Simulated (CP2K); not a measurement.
# PM3 run of SiO (SMILES O=[Si])

Aim: the vertical singlet–triplet gap of SiO at PM3, from 2 runs. 

Program for the calculation: CP2K 2026.2.

3 further runs of the same task are left out: 2 that didn't finish, 1 set aside as unsound or not needed.

## (1) Starting point

The species is SiO (2 atoms), meant as a singlet with charge 0. SMILES: `O=[Si]`. The coordinates come from a PBE0-D4/def2-TZVP relaxation.

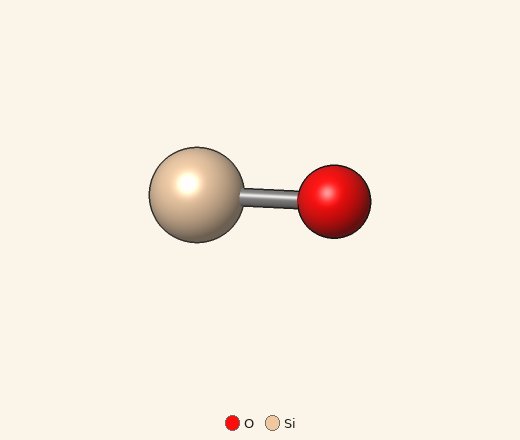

Viewed from a chosen angle; oxygen red, silicon light orange.

## (2) A single-point energy at PM3

The input, calc.inp:

```
&GLOBAL
   PROJECT_NAME calc
   RUN_TYPE ENERGY
   PRINT_LEVEL MEDIUM
&END GLOBAL

&FORCE_EVAL
   METHOD Quickstep
   &DFT
      CHARGE 0
      MULTIPLICITY 1
      # Quickstep
      &QS
         METHOD PM3
         EPS_DEFAULT 1.0E-10
         &SE
            &COULOMB
               CUTOFF [angstrom] 50
               RC_RANGE [angstrom] 0
            &END COULOMB
            &EXCHANGE
               CUTOFF [angstrom] 50
               RC_RANGE [angstrom] 0
            &END EXCHANGE
         &END SE
      &END QS
      # isolated system
      &POISSON
         PERIODIC NONE
         POISSON_SOLVER ANALYTIC
      &END POISSON
      &SCF
         SCF_GUESS ATOMIC
         EPS_SCF 1.0E-06
         MAX_SCF 80
         &DIAGONALIZATION
            ALGORITHM STANDARD
         &END DIAGONALIZATION
         &MIXING
            METHOD DIRECT_P_MIXING
            ALPHA 0.4
         &END MIXING
      &END SCF
      &PRINT
         &MOMENTS
            PERIODIC F
            REFERENCE COM
            MAX_MOMENT 1
         &END MOMENTS
         &MO ON
            ENERGIES T
            OCCUPATION_NUMBERS T
            NDIGITS 6
            &EACH
               QS_SCF 0
            &END EACH
            ADD_LAST NUMERIC
         &END MO
         &HIRSHFELD OFF
         &END HIRSHFELD
      &END PRINT
   &END DFT
   # structure
   &SUBSYS
      # vacuum box
      &CELL
         ABC [angstrom] 13.3 12.5 12.6
         PERIODIC NONE
      &END CELL
      &COORD
         UNIT bohr
         O     -1.2107475     0.4374716    -0.6122713
         Si     1.2107475    -0.4374716     0.6122713
      &END COORD
      &TOPOLOGY
         &CENTER_COORDINATES
         &END CENTER_COORDINATES
      &END TOPOLOGY
   &END SUBSYS
&END FORCE_EVAL
```

Launch:

```console
$ OMP_NUM_THREADS=1 cp2k.psmp -i calc.inp -o calc.out
```

What it wrote:

```text
CP2K| version string:                                       CP2K version 2026.2
[...]
 GLOBAL| Method name                                                        CP2K
[...]
 GLOBAL| Run type                                                         ENERGY
[...]
                             - Atoms:                                          2
[...]
                             - Spherical basis functions:                      8
[...]
 Number of electrons:                                                         10
[...]
     1 P_Mix/Diag. 0.40E+00    0.0     0.82202117       -11.8608504790 -1.19E+01
[...]
    15 DIIS/Diag.  0.42E-07    0.0     0.00000007       -13.4319934755 -1.60E-12
  *** SCF run converged in    15 steps ***
  Core-core repulsion energy [eV]:                            150.44127092760758
  Core Hamiltonian energy [eV]:                              -605.49133083527909
  Two-electron integral energy [eV]:                          179.09385897586355
  Electronic energy [eV]:                                    -515.94440134734725
  Total energy [eV]:                                         -365.50313041973982
  Atomic reference energy [eV]:                               364.41337786587457
  Heat of formation [kcal/mol]:                               -25.13029288441190
[...]
 SE_DIPOLE| Moment [Debye]         -0.80055319       0.28925873      -0.40483729
 SE_DIPOLE| Derivative [a.u.]       0.00000000       0.00000000       0.00000000
 ENERGY| Total FORCE_EVAL ( QS ) energy [hartree]            -13.431993475468749
[...]
```

Run time: 0.38 s. Hardware: 1 thread of Arm Neoverse N1, shared host; peak memory 0.13 GiB.

## (3) The triplet

The input, run.inp:

```
&GLOBAL
 PROJECT_NAME run
 RUN_TYPE ENERGY
 PRINT_LEVEL MEDIUM
&END GLOBAL
&FORCE_EVAL
 METHOD QUICKSTEP
 &DFT
  CHARGE 0
  MULTIPLICITY 3
  UKS T
  &QS
   METHOD PM3
   EPS_DEFAULT 1.0E-10
   &SE
    &COULOMB
     CUTOFF [angstrom] 50
     RC_RANGE [angstrom] 0
    &END COULOMB
    &EXCHANGE
     CUTOFF [angstrom] 50
     RC_RANGE [angstrom] 0
    &END EXCHANGE
   &END SE
  &END QS
  ! no periodic images
  &POISSON
   PERIODIC NONE
   POISSON_SOLVER ANALYTIC
  &END POISSON
  &SCF
   SCF_GUESS ATOMIC
   EPS_SCF 1.0E-06
   MAX_SCF 80
   &DIAGONALIZATION
    ALGORITHM STANDARD
   &END DIAGONALIZATION
   &MIXING
    METHOD DIRECT_P_MIXING
    ALPHA 0.4
   &END MIXING
  &END SCF
  ! extra output
  &PRINT
   &MOMENTS
    PERIODIC F
    REFERENCE COM
    MAX_MOMENT 1
   &END MOMENTS
   &MO ON
    ENERGIES T
    OCCUPATION_NUMBERS T
    NDIGITS 6
    &EACH
     QS_SCF 0
    &END EACH
    ADD_LAST NUMERIC
   &END MO
   &HIRSHFELD OFF
   &END HIRSHFELD
  &END PRINT
 &END DFT
 &SUBSYS
  ! vacuum box
  &CELL
   ABC [angstrom] 13.3 12.5 12.6
   PERIODIC NONE
  &END CELL
  &COORD
   UNIT bohr
   O     -1.2107475     0.4374716    -0.6122713
   Si     1.2107475    -0.4374716     0.6122713
  &END COORD
  &TOPOLOGY
   &CENTER_COORDINATES
   &END CENTER_COORDINATES
  &END TOPOLOGY
 &END SUBSYS
&END FORCE_EVAL
```

Launch:

```console
$ OMP_NUM_THREADS=1 cp2k.psmp -i run.inp -o run.out
```

What it wrote:

```text
CP2K| version string:                                       CP2K version 2026.2
[...]
 GLOBAL| Method name                                                        CP2K
[...]
 GLOBAL| Run type                                                         ENERGY
[...]
                             - Atoms:                                          2
[...]
                             - Spherical basis functions:                      8
[...]
 Number of electrons:                                                          6
[...]
     1 P_Mix/Diag. 0.40E+00    0.0     0.41101058       -11.8608504790 -1.19E+01
[...]
    21 DIIS/Diag.  0.15E-06    0.0     0.00000029       -13.3393794639 -3.82E-12
  *** SCF run converged in    21 steps ***
  Core-core repulsion energy [eV]:                            150.44127092760758
  Core Hamiltonian energy [eV]:                              -597.61580009897648
  Two-electron integral energy [eV]:                          168.38310834130195
  Electronic energy [eV]:                                    -513.42424592832549
  Total energy [eV]:                                         -362.98297500071794
  Atomic reference energy [eV]:                               364.41337786587457
  Heat of formation [kcal/mol]:                                32.98587630429508
[...]
 SE_DIPOLE| Moment [Debye]         -2.51266002       0.90788327      -1.27064447
 SE_DIPOLE| Derivative [a.u.]       0.00000000       0.00000000       0.00000000
 ENERGY| Total FORCE_EVAL ( QS ) energy [hartree]            -13.339379463909955
[...]
```

It took 0.42 s on 1 thread of Arm Neoverse N1, shared host; peak memory 0.13 GiB.

## (4) Outcome

At PM3:

```
                                        quantity           value
                           singlet: total energy    -13.43199 Eh
                          singlet: dipole moment          0.94 D
                            singlet: HOMO energy        -9.01 eV
                      singlet: heat of formation  -25.1 kcal/mol
                           triplet: total energy    -13.33938 Eh
                          triplet: dipole moment          2.96 D
     triplet: HOMO energy (highest over α and β)        -6.64 eV
                      triplet: heat of formation   33.0 kcal/mol
vertical energy of the triplet above the singlet        2.520 eV
```

In words: At this shape the triplet lies 2.52 eV (58 kcal/mol) above the singlet.
